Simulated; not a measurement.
**Geometry relaxation, with input and output: C$_{2}$H$_{2}$Cl$_{2}$Si**

- system: C$_{2}$H$_{2}$Cl$_{2}$Si, SMILES C#C[SiH](Cl)Cl
- method: HF/3-21G, RHF

The geometry comes from this level: PBE0-D4/def2-TZVP. Figures and captions count atoms from 1; the log counts them from 0 in places.

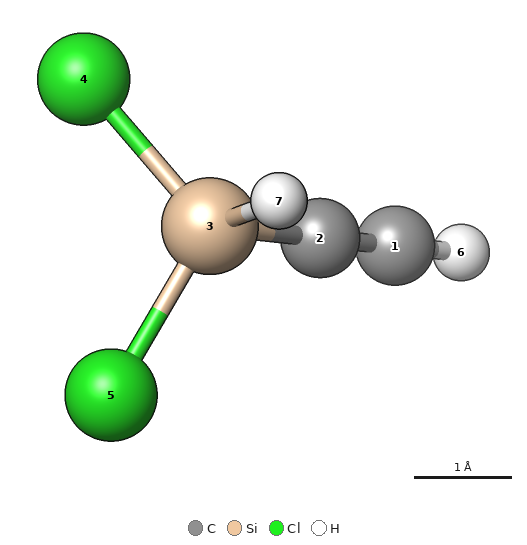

Fig. 1: The structure as given in the input (ball-and-stick view, seen at a tilt; atoms are numbered from 1 in the order of the input).

### Input file
```yaml
crystal:
  periodic: [false, false, false]
  atoms:
    - {symbol: C, position_ang: [0.222100, -0.669300, 1.881600]}
    - {symbol: C, position_ang: [0.127700, -0.285200, 0.743200]}
    - {symbol: Si, position_ang: [0.012700, 0.282700, -0.968900]}
    - {symbol: Cl, position_ang: [-1.510600, -0.698400, -1.899200]}
    - {symbol: Cl, position_ang: [-0.353700, 2.286200, -0.986900]}
    - {symbol: H, position_ang: [0.302500, -1.008200, 2.889500]}
    - {symbol: H, position_ang: [1.260700, 0.024000, -1.705100]}
basis:
  gaussian:
    orbitals: 3-21G.json
hamiltonian:
  xc: hf
relax:
  f_tol: 0.002
output:
  orbitals: {seedname: orbitals}
```

Machine: 1 thread of Arm Neoverse V2, 24 GiB of memory available, shared host.

Command:
```bash
dft run job.yaml --threads 1 --pin off --max-ram 3480MiB --events-out events.jsonl --progress --plain --runs-dir runs
```

### What the program printed
```
The last accepted step is kept in runs//last_step.txt (removed where the run ends without a failure and the disk answers)
Functional definition: HF
  name "HF"
  exchange = exact_x
  correlation = 0
799 factors; integrals over basis functions are off by at most 7.6e-4 eV
mean field evaluation 1: about -34787.5031 eV, gradient 2.3e1 eV
mean field evaluation 2: about -34787.7427 eV, gradient 2.3e1 eV
mean field evaluation 4: about -34789.5526 eV, gradient 1.7e0 eV
mean field evaluation 8: about -34789.5696 eV, gradient 1.9e-1 eV
mean field -34789.56974068 eV, -1278.4931067526 hartree, gradient 5.5e-5 eV, S^2 0.000000; 0 other end points of the search recorded, 0 dependent functions left out
the calculation of the forces begins
reference -34789.56974068 eV, -1278.4931067526 hartree; 31, 31 occupied and 30, 30 virtual orbitals, 799 factors
relax step   1: F+E_penalty+E_count = -34789.56974068 eV  Δ(F+E_penalty+E_count) = +0.000e0 eV  max|allowed force component| = 2.404e0 eV/Å  Δτ_max = 0.0000 Å  (37 SCF iters, accepted)
these checks for a lower state are left out or cut short: starts, cluster_reference, orbital_swaps, neighbouring_geometries, increment
799 factors; integrals over basis functions are off by at most 7.5e-4 eV
mean field evaluation 16: about -34789.8427 eV, gradient 3.8e-3 eV
mean field -34789.84271198 eV, -1278.5031382628 hartree, gradient 1.4e-5 eV, S^2 0.000000; 0 other end points of the search recorded, 0 dependent functions left out
the calculation of the forces begins
reference -34789.84271198 eV, -1278.5031382628 hartree; 31, 31 occupied and 30, 30 virtual orbitals, 799 factors
relax step   2: F+E_penalty+E_count = -34789.84271198 eV  Δ(F+E_penalty+E_count) = -2.730e-1 eV  max|allowed force component| = 3.437e-1 eV/Å  Δτ_max = 0.1307 Å  (39 SCF iters, accepted)
these checks for a lower state are left out or cut short: starts, cluster_reference, orbital_swaps, neighbouring_geometries, increment
799 factors; integrals over basis functions are off by at most 7.5e-4 eV
mean field -34789.85562727 eV, -1278.5036128912 hartree, gradient 1.2e-5 eV, S^2 0.000000; 0 other end points of the search recorded, 0 dependent functions left out
the calculation of the forces begins
reference -34789.85562727 eV, -1278.5036128912 hartree; 31, 31 occupied and 30, 30 virtual orbitals, 799 factors
relax step   3: F+E_penalty+E_count = -34789.85562727 eV  Δ(F+E_penalty+E_count) = -1.292e-2 eV  max|allowed force component| = 9.456e-2 eV/Å  Δτ_max = 0.0389 Å  (39 SCF iters, accepted)
these checks for a lower state are left out or cut short: starts, cluster_reference, orbital_swaps, neighbouring_geometries, increment
799 factors; integrals over basis functions are off by at most 7.5e-4 eV
mean field evaluation 32: about -34789.5912 eV, gradient 3.4e-3 eV
mean field -34789.85650566 eV, -1278.5036451713 hartree, gradient 1.3e-5 eV, S^2 0.000000; 0 other end points of the search recorded, 0 dependent functions left out
the calculation of the forces begins
reference -34789.85650566 eV, -1278.5036451713 hartree; 31, 31 occupied and 30, 30 virtual orbitals, 799 factors
relax step   4: F+E_penalty+E_count = -34789.85650566 eV  Δ(F+E_penalty+E_count) = -8.784e-4 eV  max|allowed force component| = 3.134e-2 eV/Å  Δτ_max = 0.0073 Å  (41 SCF iters, accepted)
these checks for a lower state are left out or cut short: starts, cluster_reference, orbital_swaps, neighbouring_geometries, increment
799 factors; integrals over basis functions are off by at most 7.5e-4 eV
mean field -34789.85660026 eV, -1278.5036486478 hartree, gradient 1.3e-5 eV, S^2 0.000000; 0 other end points of the search recorded, 0 dependent functions left out
the calculation of the forces begins
reference -34789.85660026 eV, -1278.5036486478 hartree; 31, 31 occupied and 30, 30 virtual orbitals, 799 factors
relax step   5: F+E_penalty+E_count = -34789.85660026 eV  Δ(F+E_penalty+E_count) = -9.460e-5 eV  max|allowed force component| = 1.767e-2 eV/Å  Δτ_max = 0.0027 Å  (40 SCF iters, accepted)
these checks for a lower state are left out or cut short: starts, cluster_reference, orbital_swaps, neighbouring_geometries, increment
799 factors; integrals over basis functions are off by at most 7.5e-4 eV
mean field -34789.85665759 eV, -1278.5036507547 hartree, gradient 1.3e-5 eV, S^2 0.000000; 0 other end points of the search recorded, 0 dependent functions left out
the calculation of the forces begins
reference -34789.85665759 eV, -1278.5036507547 hartree; 31, 31 occupied and 30, 30 virtual orbitals, 799 factors
relax step   6: F+E_penalty+E_count = -34789.85665759 eV  Δ(F+E_penalty+E_count) = -5.733e-5 eV  max|allowed force component| = 3.644e-3 eV/Å  Δτ_max = 0.0049 Å  (40 SCF iters, accepted)
these checks for a lower state are left out or cut short: starts, cluster_reference, orbital_swaps, neighbouring_geometries, increment
799 factors; integrals over basis functions are off by at most 7.5e-4 eV
mean field evaluation 64: about -34789.8567 eV, gradient 3.2e-4 eV
mean field -34789.85665856 eV, -1278.5036507901 hartree, gradient 1.3e-5 eV, S^2 0.000000; 0 other end points of the search recorded, 0 dependent functions left out
the calculation of the forces begins
reference -34789.85665856 eV, -1278.5036507901 hartree; 31, 31 occupied and 30, 30 virtual orbitals, 799 factors
relax step   7: F+E_penalty+E_count = -34789.85665856 eV  Δ(F+E_penalty+E_count) = -9.638e-7 eV  max|allowed force component| = 4.982e-4 eV/Å  Δτ_max = 0.0005 Å  (41 SCF iters, accepted)
```

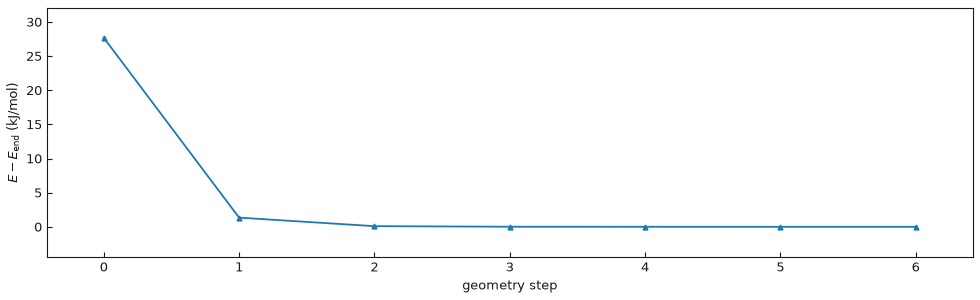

Fig. 2: Progress of the relaxation, step by step (the first geometry is step 0 here and step 1 in the log).

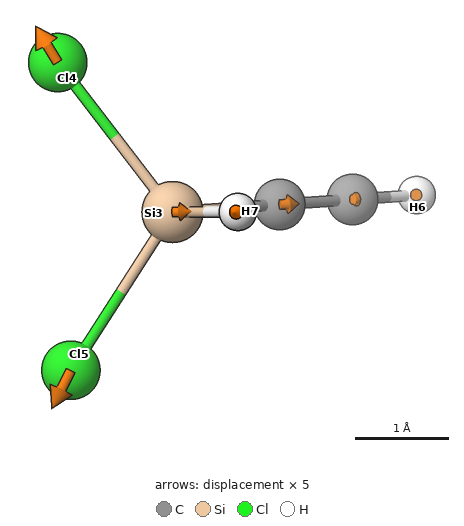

Fig. 3: The starting structure with the displacements as orange arrows, magnified 5 times (ball-and-stick view, seen at a tilt). The two geometries are laid on each other by the best rigid fit. Over 6 geometry steps the energy falls by 27.7 kJ/mol. Largest force component: 2.4 eV/Å at the start, 0.0005 eV/Å at the end. The largest moves after the best rigid fit, 0.095 Å, are those of Cl4 and Cl5. By element the largest moves are Cl 0.095 Å, C 0.046 Å, Si 0.043 Å, H 0.028 Å. Among the contacts that change: Si3–Cl4 2.037 → 2.155 Å, C2–Si3 1.807 → 1.827 Å, C1–H6 1.066 → 1.053 Å, C1–C2 1.205 → 1.193 Å. Among the angles that change: C2–Si3–H7 111.4° → 113.9°. (Atoms are counted from 1 in the order of the input.)

```
799 factors; integrals over basis functions are off by at most 7.5e-4 eV
mean field -34789.85665856 eV, -1278.5036507901 hartree, gradient 1.3e-5 eV, S^2 0.000000; 1 other end points of the search recorded, 0 dependent functions left out
the calculation of the forces begins
reference -34789.85665856 eV, -1278.5036507901 hartree; 31, 31 occupied and 30, 30 virtual orbitals, 799 factors
Total energy: -34789.85665856 eV, -1278.5036507901 hartree
Atom 0 at     0.226670    -0.678549     1.905911 Å, force     0.000392    -0.000298     0.000498 eV/Å
Atom 1 at     0.153941    -0.304922     0.775366 Å, force    -0.000171     0.000069    -0.000058 eV/Å
Atom 2 at     0.050362     0.264758    -0.957699 Å, force    -0.000085     0.000194    -0.000460 eV/Å
Atom 3 at    -1.570367    -0.752544    -1.949809 Å, force     0.000054     0.000087     0.000074 eV/Å
Atom 4 at    -0.355649     2.381337    -0.992261 Å, force    -0.000050    -0.000098     0.000015 eV/Å
Atom 5 at     0.288986    -1.007615     2.903829 Å, force    -0.000225     0.000076     0.000034 eV/Å
Atom 6 at     1.267457     0.029335    -1.731137 Å, force     0.000086    -0.000031    -0.000103 eV/Å
Dipole moment:     0.570412    -0.388239     0.547012 e Å
```

### Trajectory as extended XYZ (Å, eV, eV/Å), 7 frames, from step=1 to step=7
```
7
Properties=species:S:1:pos:R:3:forces:R:3 step=1 energy=-34789.56974
C     0.2221   -0.6693    1.8816   -0.0837   0.2792  -0.8116
C     0.1277   -0.2852    0.7432    0.2176  -0.7154   2.0714
Si    0.0127    0.2827   -0.9689    2.2410  -1.0044   0.4441
Cl   -1.5106   -0.6984   -1.8992   -1.7893  -1.1875  -1.1543
Cl   -0.3537    2.2862   -0.9869   -0.3967   2.4042  -0.0562
H     0.3025   -1.0082    2.8895   -0.0427   0.1814  -0.5397
H     1.2607    0.0240   -1.7051   -0.1462   0.0425   0.0463
7
Properties=species:S:1:pos:R:3:forces:R:3 step=2 energy=-34789.84271
C     0.2329   -0.6792    1.9004    0.0051  -0.0967   0.3077
C     0.1440   -0.3010    0.7743   -0.1164   0.0862  -0.1315
Si    0.0271    0.2727   -0.9544    0.0654   0.0283  -0.1761
Cl   -1.5781   -0.7825   -1.9731    0.1939   0.2370   0.1603
Cl   -0.3384    2.4157   -0.9954   -0.0313  -0.3437  -0.0173
H     0.3078   -1.0130    2.8985    0.0035   0.0306  -0.1043
H     1.2660    0.0192   -1.6961   -0.1201   0.0583  -0.0388
7
Properties=species:S:1:pos:R:3:forces:R:3 step=3 energy=-34789.85563
C     0.2285   -0.6802    1.9091   -0.0164  -0.0058   0.0376
C     0.1476   -0.3040    0.7801    0.0255  -0.0008  -0.0274
Si    0.0506    0.2634   -0.9536   -0.0749   0.0578  -0.0946
Cl   -1.5742   -0.7462   -1.9599    0.0711   0.0198   0.0525
Cl   -0.3606    2.3847   -1.0030    0.0316  -0.0822   0.0212
H     0.2982   -1.0117    2.9061   -0.0028   0.0064  -0.0173
H     1.2713    0.0258   -1.7245   -0.0341   0.0047   0.0280
7
Properties=species:S:1:pos:R:3:forces:R:3 step=4 energy=-34789.85651
C     0.2274   -0.6790    1.9067   -0.0153   0.0066  -0.0038
C     0.1476   -0.3031    0.7772    0.0269  -0.0159   0.0196
Si    0.0490    0.2647   -0.9560   -0.0235   0.0186  -0.0313
Cl   -1.5708   -0.7500   -1.9547    0.0138   0.0021   0.0106
Cl   -0.3566    2.3824   -0.9973    0.0071  -0.0151   0.0053
H     0.2961   -1.0101    2.9036   -0.0020   0.0024  -0.0050
H     1.2688    0.0270   -1.7252   -0.0069   0.0013   0.0046
7
Properties=species:S:1:pos:R:3:forces:R:3 step=5 energy=-34789.85660
C     0.2270   -0.6787    1.9061   -0.0104   0.0034   0.0008
C     0.1490   -0.3034    0.7764    0.0177  -0.0079   0.0046
Si    0.0486    0.2652   -0.9569   -0.0023   0.0023  -0.0050
Cl   -1.5698   -0.7517   -1.9528   -0.0035  -0.0018  -0.0004
Cl   -0.3552    2.3819   -0.9952   -0.0015   0.0034   0.0012
H     0.2941   -1.0093    2.9032   -0.0012   0.0004   0.0004
H     1.2676    0.0279   -1.7266    0.0012   0.0000  -0.0016
7
Properties=species:S:1:pos:R:3:forces:R:3 step=6 energy=-34789.85666
C     0.2267   -0.6786    1.9060   -0.0003   0.0012  -0.0036
C     0.1535   -0.3048    0.7755    0.0012  -0.0012   0.0023
Si    0.0501    0.2649   -0.9577    0.0024  -0.0011   0.0007
Cl   -1.5704   -0.7526   -1.9501    0.0001   0.0005   0.0001
Cl   -0.3556    2.3815   -0.9925   -0.0002  -0.0005  -0.0002
H     0.2895   -1.0078    2.9038   -0.0006   0.0003  -0.0004
H     1.2676    0.0292   -1.7308   -0.0025   0.0007   0.0011
7
Properties=species:S:1:pos:R:3:forces:R:3 step=7 energy=-34789.85666
C     0.2267   -0.6785    1.9059    0.0004  -0.0003   0.0005
C     0.1539   -0.3049    0.7754   -0.0002   0.0001  -0.0001
Si    0.0504    0.2648   -0.9577   -0.0001   0.0002  -0.0005
Cl   -1.5704   -0.7525   -1.9498    0.0001   0.0001   0.0001
Cl   -0.3556    2.3813   -0.9923   -0.0001  -0.0001   0.0000
H     0.2890   -1.0076    2.9038   -0.0002   0.0001   0.0000
H     1.2675    0.0293   -1.7311    0.0001   0.0000  -0.0001
```

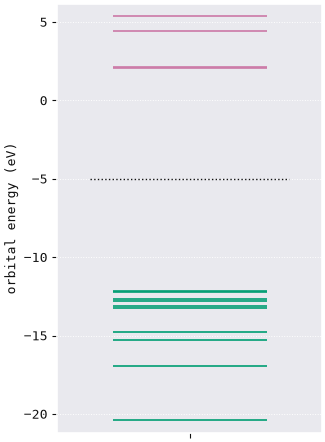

Fig. 4: Orbital energies near the frontier; the dotted line parts filled from empty levels, and levels within 0.02 eV of each other stand side by side. Highest filled −12.17 eV, lowest empty 2.09 eV, 14.26 eV apart.

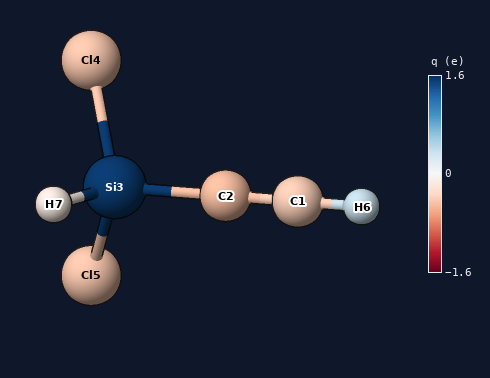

Fig. 5: Mulliken charges, as the colour of each atom (ball-and-stick view, seen at a tilt; atoms are numbered from 1 in the order of the input). By element: C −0.49 to −0.39, Si +1.52, Cl −0.44 and H −0.14 to +0.36 e.

### Key numbers

- outcome: converged
- total energy: −1278.503651 hartree
- basis functions: 61
- largest force: 0.001 eV/Å
- SCF solution under orbital rotations: stable
- HOMO: −12.17 eV
- LUMO: 2.09 eV
- dipole moment: 4.23 D
- wall time: 7.2 s
- peak memory: 0.12 GiB
